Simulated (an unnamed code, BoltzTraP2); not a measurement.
**Band extrema and thermoelectric coefficients of Ag3SF (invented, antiperovskite type)**

How do electrons and holes move in Ag3SF (invented, antiperovskite type)? Find the band edges, their curvature and the transport coefficients against doping.

Main program and level: unnamed code; DFT PBEsol, scalar-relativistic, plane waves, PAW.

## Step 1: The starting structure

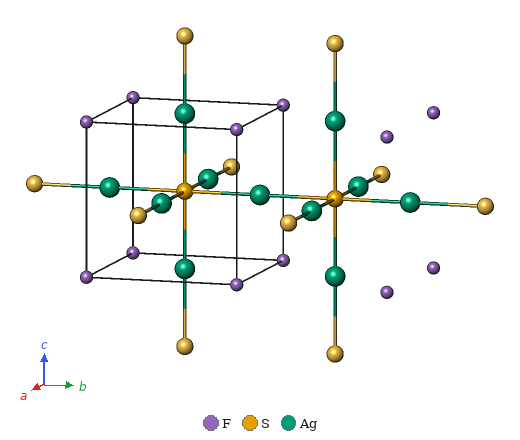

The cell as given, slightly off an axis (fluorine purple, sulfur orange, silver teal). 1×2×1 cells are drawn. Some periodic images of atoms are drawn too.

## Step 2: A first look on a coarse mesh

A coarse mesh with broad smearing shows cheaply whether there is a gap and how far the cell is from rest. The later settings follow from it.

input.yaml

```yaml
crystal:
  lattice:
    - [5.98, 0.0, 0.0]
    - [0.0, 5.98, 0.0]
    - [0.0, 0.0, 5.98]
  atoms:
    - { symbol: F, position: [0.0, 0.0, 0.0] }
    - { symbol: S, position: [0.5, 0.5, 0.5] }
    - { symbol: Ag, position: [0.5, 0.5, 0.0] }
    - { symbol: Ag, position: [0.5, 0.0, 0.5] }
    - { symbol: Ag, position: [0.0, 0.5, 0.5] }
kpoints:
  mp_grid: { grid: [4, 4, 4] }
hamiltonian:
  xc: pbesol
scf:
  occupations: { method: gaussian, width: 0.1 }
output:
  forces: true
  stress: true
  eigenvalues: true
```

Started as:

```bash
dft run input.yaml --threads 4 --pin off --max-ram 9216MiB --backend cpu --events-out ev --progress --plain --runs-dir out
```

Numbers of over 12 decimals in the logs are rounded to 6 here.

Log:

```text
Engine: dft, x86_64-unknown-linux-gnu
Pseudopotentials: kind: paw
Pseudopotential: F, paw, valence charge 7, recommended cutoff 420 eV (normal), F.paw
Pseudopotential: S, paw, valence charge 6, recommended cutoff 420 eV (normal), S.paw
Pseudopotential: Ag, paw, valence charge 19, recommended cutoff 420 eV (normal), Ag.paw
Functional definition: PBEsol
  exchange = pbesol_x
  correlation = pbesol_c
Crystal: 5 atoms, lattice volume = 213.847 Å³
Basis set: ecut = 420 eV, 4139 PW (Γ), exchange–correlation on 80×80×80 points (8 copies of the dense FFT grid, shifted against one another)
Bands: 42, of which v1, the nominal top of the filled ones, is band 35 counted from 1 (34 counted from 0)
Symmetry: 48 space group operations
Space group: Pm-3m (ITA 221), of the structure as read, at distance tolerance 6.0e-5 Å
k-points: 10 of 64
Non-local potential: F, projectors of the file, l = 0: 2, l = 1: 2, l = 2: 1
Non-local potential: S, projectors of the file, l = 0: 2, l = 1: 2, l = 2: 2
Non-local potential: Ag, projectors of the file, l = 0: 3, l = 1: 2, l = 2: 2, l = 3: 1
PAW form: soft (Blöchl's): semilocal exchange-correlation on the pseudo side does not see the compensation charge
PAW frozen core: F, regenerated for the run's functional, and the local potential with it (the file was generated under x = pbe(κ = 0.804, μ = 0.219515), c = pbe(β = 0.066725))
PAW frozen core: S, regenerated for the run's functional, and the local potential with it (the file was generated under x = pbe(κ = 0.804, μ = 0.219515), c = pbe(β = 0.066725))
PAW frozen core: Ag, regenerated for the run's functional, and the local potential with it (the file was generated under x = pbe(κ = 0.804, μ = 0.219515), c = pbe(β = 0.066725))
PAW one-centre angular grid: F, 110 points (default); XC on 64 Gauss nodes
PAW one-centre angular grid: S, 110 points (default); XC on 64 Gauss nodes
PAW one-centre angular grid: Ag, 590 points (default); XC on 64 Gauss nodes
Initial density: superposition of atomic densities (neutral atoms: chi_scale 0, normalization atom), corrected by the library's trained network
Initial wavefunctions: pseudopotential atomic-orbital guess
Functional: x = pbesol(κ = 0.804, μ = 0.123457), c = pbesol(β = 0.046)
SCF iter   1: F=—  HF=-24245.193450 eV  |F-HF|=—  |Δ(HF+E_count)|=         —  Δρ=5.96e-3  dr2=7.71e-2  ethr=1.77e-3  ⟨swp⟩=7.0  Hψ=1559  notcnv=0
preconditioner: auto → Resta (q_TF=auto, 2.265 Å⁻¹)  ε∞=6.9  [insulator: Δε(μ)=0.389 eV  Ē_g=7.064 eV  σ=0.100 eV  W_gap=0.99  n_scr=32 (ndim 8)  ℏωp=17.2 eV  f_vac=0.379  D(μ)=1.23/eV (n_scr^D=0)  ε∞_Penn≈6.9]
SCF iter   2: F=—  HF=-24245.192295 eV  |F-HF|=—  |Δ(HF+E_count)|=   1.16e-3  Δρ=5.27e-3  dr2=7.13e-2  ethr=1.10e-4  ⟨swp⟩=2.0  Hψ=769  notcnv=0  defer=1
SCF iter   3: F=—  HF=-24245.186019 eV  |F-HF|=—  |Δ(HF+E_count)|=   6.28e-3  Δρ=2.00e-3  dr2=7.10e-3  ethr=1.02e-4  ⟨swp⟩=2.0  Hψ=637  notcnv=0
automatic band count: iteration 3 solves 41 bands in place of 42: the levels show a gap, and the empty bands left out lie too high to hold charge; the band table lists the bands solved (type scf.n_extra_bands for more)
SCF iter   4: F=—  HF=-24245.187043 eV  |F-HF|=—  |Δ(HF+E_count)|=   1.02e-3  Δρ=5.58e-4  dr2=1.04e-3  ethr=1.01e-5  ⟨swp⟩=2.0  Hψ=561  notcnv=0  defer=7
SCF iter   5: F=—  HF=-24245.189023 eV  |F-HF|=—  |Δ(HF+E_count)|=   1.98e-3  Δρ=2.87e-4  dr2=2.07e-4  ethr=1.48e-6  ⟨swp⟩=2.0  Hψ=625  notcnv=0  defer=3
automatic band count: iteration 5 solves 40 bands in place of 41: the levels show a gap, and the empty bands left out lie too high to hold charge; the band table lists the bands solved (type scf.n_extra_bands for more)
SCF iter   6: F=—  HF=-24245.189176 eV  |F-HF|=—  |Δ(HF+E_count)|=   1.54e-4  Δρ=8.61e-5  dr2=2.07e-5  ethr=2.96e-7  ⟨swp⟩=2.0  Hψ=625  notcnv=0  defer=3
SCF iter   7: F=—  HF=-24245.189316 eV  |F-HF|=—  |Δ(HF+E_count)|=   1.39e-4  Δρ=4.31e-5  dr2=6.62e-6  ethr=2.95e-8  ⟨swp⟩=2.0  Hψ=625  notcnv=0  defer=3
SCF iter   8: F=—  HF=-24245.189318 eV  |F-HF|=—  |Δ(HF+E_count)|=   2.53e-6  Δρ=7.46e-6  dr2=2.99e-7  ethr=9.46e-9  ⟨swp⟩=2.0  Hψ=494  notcnv=0  defer=3
SCF iter   9: F=-24245.189319 eV  HF=-24245.189319 eV  |F-HF|=2.82e-8  |Δ(HF+E_count)|=   4.64e-7  Δρ=4.44e-6  dr2=6.14e-8  ethr=1.43e-10  ⟨swp⟩=7.7  Hψ=1597  notcnv=0
SCF 1 converged in 9 iterations: F = -24245.189319 eV  dr2 = 6.14e-8
  greatest PAW one-centre occupation: 1.001 electrons in one spin orbital (limit 2), on the Ag atom at site 3 (counted from 0), in its partial waves of l = 0
SCF converged after 9 iterations
Free energy (F): -24245.189319 eV
Harris-Foulkes:  -24245.189319 eV  (|F-HF|=2.82e-8)
Internal energy: -24245.183173 eV  (E = F + TS)
E sigma→0 (E₀):  -24245.186246 eV
Entropy (-TS):   -0.006145 eV (-1.229 meV/atom)
Fermi energy:    1.012371 eV
--- Per-component energies (eV) ---
  E_band       = -1599.392292
  E_kinetic    = 1881.873575
  E_local      = -12868.882095  (includes V_loc(G=0)·N_el)
  E_nonlocal   = 363.442182
  E_hartree    = 5607.483087
  E_xc         = -708.470716
  E_vxc        = -868.166549  (∫ρ·V_xc dr)
  E_paw        = -12292.849567  (= ΣΔE_a)
  E_vpaw       = -1322.618826  (= ΣTr[D̂ρ^β])
  E_aug_tail   = 0.002869  (compensation charges beyond the density's cutoff)
  E_ewald      = -6228.855118
  E_core_change = 1.072609  (= ΣΔE_core)
  E_smearing   = -0.006145  (= −TS)
  E_closure    = 0.000000  (closes the sum)
  Σ components = -24245.189319   (vs F -24245.189319, Δ=0.00e0)
--- Forces (eV/Å), atoms counted from 1 ---
  atom   1  F     -0.00000000     0.00000000    -0.00000000
  atom   2  S      0.00000000    -0.00000000    -0.00000000
  atom   3  Ag     0.00000000    -0.00000000     0.00000000
  atom   4  Ag     0.00000000    -0.00000000    -0.00000000
  atom   5  Ag     0.00000000     0.00000000     0.00000000
  max |Σ_I F_I| component: 6.89e-28 eV/Å
--- Stress (GPa, compression-positive) ---
       -6.472590       0.000000      -0.000000
       -0.000000      -6.472590       0.000000
        0.000000       0.000000      -6.472590
  P = ⅓ Tr σ = -6.4726 GPa (-64.726 kbar)
--- Band table (eV; the first three rows and the last of 10) ---
  k-point 0: bands = [... 31 lower, -0.8620, 0.7207, 0.8352, 0.8352, 0.8352, 2.6579, 2.6579, 6.3951, ... 1 higher]
  k-point 1: bands = [... 31 lower, -0.7188, 0.6616, 0.8388, 0.8388, 1.2946, 2.7084, 3.0561, 6.2129, ... 1 higher]
  k-point 2: bands = [... 31 lower, -0.5938, 0.6044, 0.8419, 0.8419, 1.5901, 2.7634, 3.5956, 6.3372, ... 1 higher]
  k-point 9: bands = [... 31 lower, -0.2679, 0.7835, 0.7835, 0.7835, 4.1188, 4.1188, 4.1188, 4.4484, ... 1 higher]
```

Run time: 1.4 s. Hardware: 4 threads of Intel Xeon Platinum 8259CL at 2.50GHz (Skylake/Cascade Lake), shared host; peak memory 0.59 GiB.

In the SCF lines HF is the Harris–Foulkes energy and dr2 the Hartree energy of the density residual, in eV; the loop may stop once dr2 is under the threshold and the program's other checks hold. Hψ counts applications of the Hamiltonian.

This step gave:

- free energy: -24245.1893 eV
- energy at zero smearing: -24245.1862 eV
- smearing term TS: 0.006145 eV
- pressure: -6.473 GPa
- energy per atom: -4849.0372 eV
- volume per atom: 42.77 Å³
- gap on the ground-state mesh: 0 eV

The cell starts stretched (-6.5 GPa), and the mesh shows no gap.

## Step 3: Relaxation, smearing width 0.1 eV

Band edges move by tens of meV for each per cent of volume, so cell and ions are relaxed before anything is read from the bands.

input.yaml: that of step 2 with these lines changed.

```diff
@@ -12,3 +12,3 @@
 kpoints:
-  mp_grid: { grid: [4, 4, 4] }
+  mp_grid: { grid: [6, 6, 6] }
 hamiltonian:
@@ -21 +21,10 @@
   eigenvalues: true
+  write_density: true
+  write_potential: true
+  elf: true
+  volumetric_format: npy
+relax:
+  adjacent_minimum: "off"
+  f_tol: 0.005
+  max_steps: 80
+  cell: { stress_tol: 0.05 }
```

Log:

```text
[...]
Crystal: 5 atoms, lattice volume = 213.847 Å³
Basis set: ecut = 420 eV, 4139 PW (Γ), exchange–correlation on 80×80×80 points (8 copies of the dense FFT grid, shifted against one another)
Bands: 42, of which v1, the nominal top of the filled ones, is band 35 counted from 1 (34 counted from 0)
Symmetry: 48 space group operations
[...]
k-points: 20 of 216
[...]
SCF iter   1: F=—  HF=-24245.186773 eV  |F-HF|=—  |Δ(HF+E_count)|=         —  Δρ=5.78e-3  dr2=7.29e-2  ethr=1.77e-3  ⟨swp⟩=7.1  Hψ=3147  notcnv=0
[...]
SCF iter   9: F=-24245.183213 eV  HF=-24245.183213 eV  |F-HF|=7.25e-9  |Δ(HF+E_count)|=   2.41e-7  Δρ=3.48e-6  dr2=4.41e-8  ethr=1.43e-10  ⟨swp⟩=13.3  Hψ=5556  notcnv=0
SCF 1 converged in 9 iterations: F = -24245.183213 eV  dr2 = 4.41e-8
[...]
relax step   1: F+E_penalty+E_count = -24245.18321304 eV  Δ(F+E_penalty+E_count) = +0.000e0 eV  max|allowed force component| = 8.772e-29 eV/Å  Δτ_max = 0.0000 Å  P = -6.472 GPa  Ω = 213.847 Å³  (9 SCF iters, dr2 threshold 1.00e-7 eV, accepted)
Crystal: 5 atoms, lattice volume = 184.072 Å³
Basis set: ecut = 420 eV, 3695 PW (Γ), exchange–correlation on 80×80×80 points (8 copies of the dense FFT grid, shifted against one another)
[...]
SCF iter   1: F=—  HF=-24246.738884 eV  |F-HF|=—  |Δ(HF+E_count)|=         —  Δρ=3.62e-2  dr2=3.42e0  ethr=3.10e-3  ⟨swp⟩=8.1  Hψ=3475  notcnv=0
[...]
SCF iter   9: F=-24246.493453 eV  HF=-24246.493453 eV  |F-HF|=1.62e-7  |Δ(HF+E_count)|=   7.60e-8  Δρ=8.26e-6  dr2=2.14e-7  ethr=7.14e-10  ⟨swp⟩=12.0  Hψ=5770  notcnv=0
SCF 2 converged in 9 iterations: F = -24246.493453 eV  dr2 = 2.14e-7
[...]
relax step   2: F+E_penalty+E_count = -24246.49345308 eV  Δ(F+E_penalty+E_count) = -1.310e0 eV  max|allowed force component| = 5.459e-29 eV/Å  Δτ_max = 0.0000 Å  P = -7.478 GPa  Ω = 184.072 Å³  energy of the carried Pulay correction = +1.553e-2 eV  (9 SCF iters, dr2 threshold 5.00e-7 eV, accepted)
Crystal: 5 atoms, lattice volume = 157.197 Å³
Basis set: ecut = 420 eV, 3071 PW (Γ), exchange–correlation on 80×80×80 points (8 copies of the dense FFT grid, shifted against one another)
SCF iter   1: F=—  HF=-24248.044429 eV  |F-HF|=—  |Δ(HF+E_count)|=         —  Δρ=3.33e-2  dr2=2.32e0  ethr=3.10e-3  ⟨swp⟩=7.6  Hψ=3546  notcnv=0
[...]
SCF iter   8: F=-24247.835718 eV  HF=-24247.835718 eV  |F-HF|=4.35e-8  |Δ(HF+E_count)|=   5.31e-7  Δρ=5.16e-6  dr2=5.95e-8  ethr=7.14e-10  ⟨swp⟩=12.2  Hψ=5896  notcnv=0
SCF 3 converged in 8 iterations: F = -24247.835718 eV  dr2 = 5.95e-8
[...]
relax step   3: F+E_penalty+E_count = -24247.83571765 eV  Δ(F+E_penalty+E_count) = -1.342e0 eV  max|allowed force component| = 1.804e-29 eV/Å  Δτ_max = 0.0000 Å  P = -8.272 GPa  Ω = 157.197 Å³  energy of the carried Pulay correction = +3.169e-2 eV  (8 SCF iters, dr2 threshold 5.00e-7 eV, accepted)
[... from here on, the SCF cycles and remarks between the steps are left out ...]
relax step   4: F+E_penalty+E_count = -24249.10235214 eV  Δ(F+E_penalty+E_count) = -1.267e0 eV  max|allowed force component| = 3.673e-28 eV/Å  Δτ_max = 0.0000 Å  P = -8.033 GPa  Ω = 133.075 Å³  energy of the carried Pulay correction = +4.833e-2 eV  (9 SCF iters, dr2 threshold 5.00e-7 eV, accepted)
relax step   5: F+E_penalty+E_count = -24250.02971685 eV  Δ(F+E_penalty+E_count) = -9.274e-1 eV  max|allowed force component| = 2.014e-29 eV/Å  Δτ_max = 0.0000 Å  P = -4.647 GPa  Ω = 111.556 Å³  energy of the carried Pulay correction = +6.521e-2 eV  (8 SCF iters, dr2 threshold 5.00e-7 eV, accepted)
relax step   6: F+E_penalty+E_count = -24250.04863298 eV  Δ(F+E_penalty+E_count) = -1.892e-2 eV  max|allowed force component| = 1.801e-29 eV/Å  Δτ_max = 0.0000 Å  P = +6.884 GPa  Ω = 92.491 Å³  energy of the carried Pulay correction = +8.200e-2 eV  (8 SCF iters, dr2 threshold 5.00e-7 eV, accepted)
relax step   7: F+E_penalty+E_count = -24250.19953811 eV  Δ(F+E_penalty+E_count) = -1.509e-1 eV  max|allowed force component| = 1.941e-29 eV/Å  Δτ_max = 0.0000 Å  P = -1.117 GPa  Ω = 103.001 Å³  energy of the carried Pulay correction = +7.252e-2 eV  (8 SCF iters, dr2 threshold 5.00e-7 eV, accepted)
relax step   8: F+E_penalty+E_count = -24250.20815663 eV  Δ(F+E_penalty+E_count) = -8.619e-3 eV  max|allowed force component| = 1.233e-28 eV/Å  Δτ_max = 0.0000 Å  P = -0.038 GPa  Ω = 101.106 Å³  energy of the carried Pulay correction = +7.419e-2 eV  (6 SCF iters, dr2 threshold 5.00e-7 eV, accepted)
relax step   9: F+E_penalty+E_count = -24250.19657685 eV  Δ(F+E_penalty+E_count) = +1.158e-2 eV  max|allowed force component| = 3.365e-28 eV/Å  Δτ_max = 0.0000 Å  P = -0.170 GPa  Ω = 101.106 Å³  stress off target by 1.70e-1 GPa  SCF on the basis re-selected at this cell (its energy is not comparable with the rows above)  (7 SCF iters)
relax step  10: F+E_penalty+E_count = -24250.19699694 eV  Δ(F+E_penalty+E_count) = -4.201e-4 eV  max|allowed force component| = 1.893e-29 eV/Å  Δτ_max = 0.0000 Å  P = -0.000 GPa  Ω = 100.833 Å³  energy of the carried Pulay correction = +2.746e-4 eV  (6 SCF iters, dr2 threshold 7.23e-8 eV, accepted)
[...]
SCF iter   1: F=—  HF=-24250.196568 eV  |F-HF|=—  |Δ(HF+E_count)|=         —  Δρ=1.87e-5  dr2=5.69e-8  ethr=2.35e-7  ⟨swp⟩=3.0  Hψ=5299  notcnv=0
eigensolver tolerance schedule: the retry pair's looser diagonalisation over-reported the residual by 2889.16 of it (diagonalisation noise at 0.28 of the residual, at the tolerance the schedule requests for it); recorded, not acted on — ethr = c·dr2/N_el stays at c = 1.0e-1
[...]
SCF iter   2: F=—  HF=-24250.196671 eV  |F-HF|=—  |Δ(HF+E_count)|=   1.03e-4  Δρ=8.30e-6  dr2=2.55e-8  ethr=8.13e-11  ⟨swp⟩=2.9  Hψ=1795  notcnv=0
[...]
SCF iter   6: F=-24250.196671 eV  HF=-24250.196671 eV  |F-HF|=1.46e-11  |Δ(HF+E_count)|=  4.37e-11  Δρ=1.37e-7  dr2=2.64e-11  ethr=1.00e-12  ⟨swp⟩=5.3  Hψ=3531  notcnv=0
SCF 11 converged in 6 iterations: F = -24250.196671 eV  dr2 = 2.64e-11
relax step  11: F+E_penalty+E_count = -24250.19667115 eV  Δ(F+E_penalty+E_count) = +3.258e-4 eV  max|allowed force component| = 1.367e-29 eV/Å  Δτ_max = 0.0000 Å  P = -0.003 GPa  Ω = 100.833 Å³  stress off target by 3.28e-3 GPa  SCF on the basis re-selected at this cell (its energy is not comparable with the rows above)  (6 SCF iters)
[...]
SCF converged after 6 iterations
Free energy (F): -24250.196671 eV
[...]
Internal energy: -24250.196671 eV  (E = F + TS)
E sigma→0 (E₀):  -24250.196671 eV
Fermi energy:    8.838246 eV
[...]
--- Stress (GPa, compression-positive) ---
       -0.003280       0.000000       0.000000
        0.000000      -0.003280      -0.000000
        0.000000      -0.000000      -0.003280
  P = ⅓ Tr σ = -0.0033 GPa (-0.033 kbar)
--- Band table (eV; the first three rows and the last of 20) ---
  k-point 0: bands = [... 31 lower, 5.7607, 7.2154, 7.2154, 7.2154, 9.6309, 11.7558, 11.7558, 15.7684, ... 3 higher]
  k-point 1: bands = [... 31 lower, 5.7771, 7.2176, 7.2540, 7.2540, 10.0249, 11.8192, 11.9269, 15.6584, ... 3 higher]
  k-point 2: bands = [... 31 lower, 6.1774, 7.2164, 7.3252, 7.3252, 10.3863, 11.9747, 12.7645, 15.2650, ... 3 higher]
  k-point 19: bands = [... 31 lower, 6.8148, 7.9939, 7.9939, 7.9939, 11.3680, 11.3680, 11.3680, 15.8021, ... 3 higher]
--- Relaxed structure (9 steps of the walk, 9 accepted, 2 SCFs on fresh bases) ---
  F+E_penalty+E_count = -24250.19667115 eV   max|allowed force component| = 1.367e-29 eV/Å   (the final SCF, on the basis selected at the relaxed cell)
  cell:  # Å, volume = 100.8328 Å³
    - [4.654438, 0, 0]
    - [0, 4.654438, 0]
    - [0, 0, 4.654438]
  atoms:
    - { symbol: F, position: [0, 0, 0] }
    - { symbol: S, position: [0.5, 0.5, 0.500000] }
    - { symbol: Ag, position: [0.5, 0.5, 0] }
    - { symbol: Ag, position: [0.5, 0, 0.500000] }
    - { symbol: Ag, position: [0, 0.5, 0.500000] }
```

Elapsed: 28 s, on 4 threads; peak memory 0.66 GiB.

Relaxation path:

| step | energy less that of the first step (eV) | largest force component (eV/Å) | pressure (GPa) | volume (Å³) |
| --- | --- | --- | --- | --- |
| 1 | 0.0000 | 0.0000 | -6.47 | 213.85 |
| 2 | -1.3102 | 0.0000 | -7.48 | 184.07 |
| 3 | -2.6525 | 0.0000 | -8.27 | 157.20 |
| 4 | -3.9191 | 0.0000 | -8.03 | 133.07 |
| 5 | -4.8465 | 0.0000 | -4.65 | 111.56 |
| 6 | -4.8654 | 0.0000 | 6.88 | 92.49 |
| 7 | -5.0163 | 0.0000 | -1.12 | 103.00 |
| 8 | -5.0249 | 0.0000 | -0.04 | 101.11 |
| 9* | -5.0134 | 0.0000 | -0.17 | 101.11 |
| 10 | -5.0138 | 0.0000 | 0.00 | 100.83 |
| 11* | -5.0135 | 0.0000 | 0.00 | 100.83 |

Relaxation steps marked * repeat the geometry before them on a plane-wave basis chosen anew for their cell, so energy and pressure can jump there.

The run keeps the 48 symmetry operations that it works with, so distortions that break them were not tested.

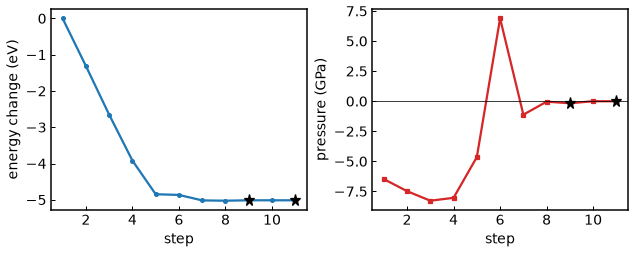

Energy and pressure along the relaxation. Stars mark steps on a basis chosen anew.

| cell as run | before | after | change |
| --- | --- | --- | --- |
| a (Å) | 5.980 | 4.654 | -22.2 % |
| b (Å) | 5.980 | 4.654 | -22.2 % |
| c (Å) | 5.980 | 4.654 | -22.2 % |
| volume (Å³/atom) | 42.77 | 20.17 | -52.8 % |

Final coordinates:

```xyz
5
Lattice="4.6544 0.0000 0.0000 0.0000 4.6544 0.0000 0.0000 0.0000 4.6544" Properties=species:S:1:pos:R:3 pbc="T T T"
F     0.0000    0.0000    0.0000
S     2.3272    2.3272    2.3272
Ag    2.3272    2.3272    0.0000
Ag    2.3272    0.0000    2.3272
Ag    0.0000    2.3272    2.3272
```

This step gave:

```yaml
free_energy: -24250.1967 eV
pressure: -0.003280 GPa
energy_per_atom: -4850.0393 eV
volume_per_atom: 20.17 Å³
vbm_k: 0, -0.5, -0.5
cbm_k: 0, 0, 0
gap_on_the_ground_state_mesh: 1.598 eV
direct_gap_on_the_ground_state_mesh: 2.415 eV
```

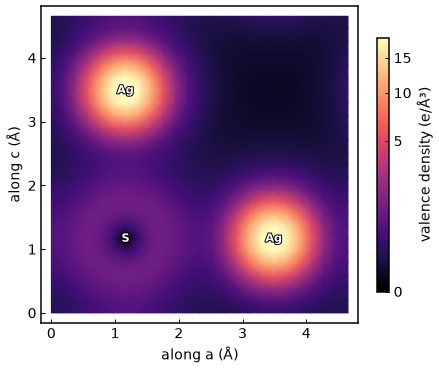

Valence density in the ac plane at fractional y = 0.500, with atoms of S and Ag within 0.2 Å of it. It is the smooth field of the valence electrons, not physical close to the nuclei. The map starts off the cell's origin, so that atoms lie inside it. The colour scale is stretched toward low values.

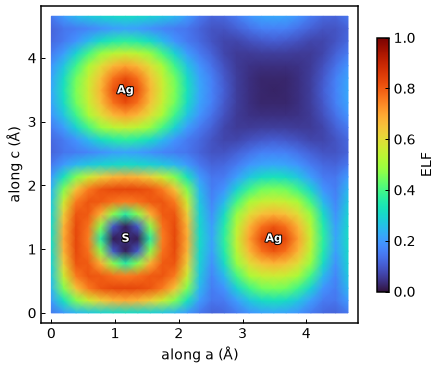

ELF in the ac plane at fractional y = 0.500, with atoms of S and Ag within 0.2 Å of it. It is the smooth field of the valence electrons, not physical close to the nuclei. The map starts off the cell's origin, so that atoms lie inside it.

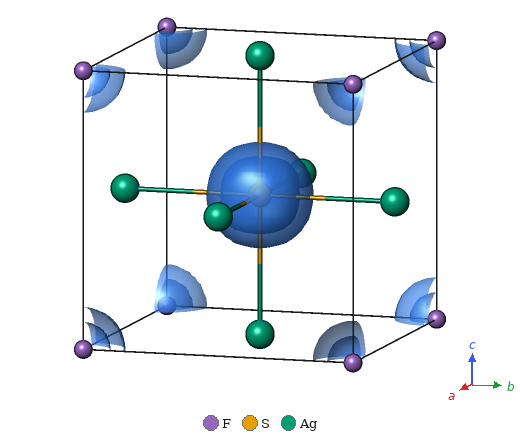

Surface of ELF = 0.79.

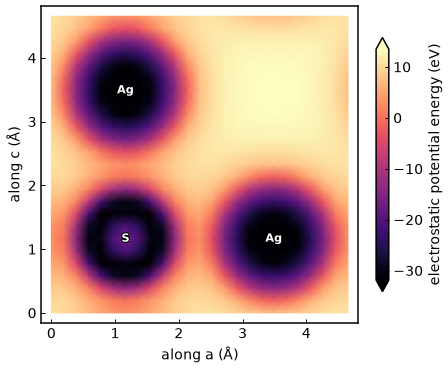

Electrostatic potential energy in the ac plane at fractional y = 0.500, with atoms of S and Ag within 0.2 Å of it. With pseudopotentials it is smooth inside the atoms' cores, unlike the true potential. The map starts off the cell's origin, so that atoms lie inside it.

The cell shrank by 52.8 % in volume.

(Part 1 of 3 ends here.)

[Launcher and loader lines and one remark on files are left out of these logs.]

[Logs are printed without paths, hosts, clocks, repeated set-up lines and the standing remarks that a program may print on its own settings, such as how far it seeks lower states.]

[Hosts, paths, dates, database ids (printed as entryN), source tags and the programs' standing remarks are cut or masked in the printed files.]
